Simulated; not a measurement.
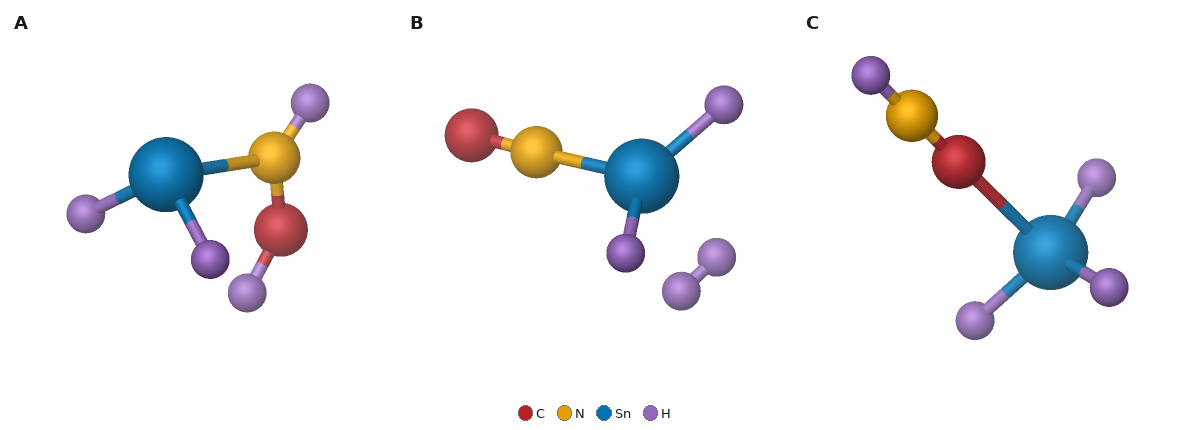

3 stationary structures of one formula. Charge +1, singlet. Geometries: PBE-D4/def2-SVP. Electronic energies: PBE-D4/def2-SVP, without zero-point energy. No frequency run is at hand to confirm each as a minimum. Each is one conformer, not always the lowest.

Which structure is the most stable?

Answer. C is lowest (C3v); A lies 139.8 kJ/mol above it, B lies 220.6 kJ/mol above it.

Time and hardware: 3 timed runs behind this (inputs of 7 atoms) needed 6.5 to 69 s of wall time each, on 2 threads of Arm Neoverse V1. The hosts were shared, and the program was a development build.
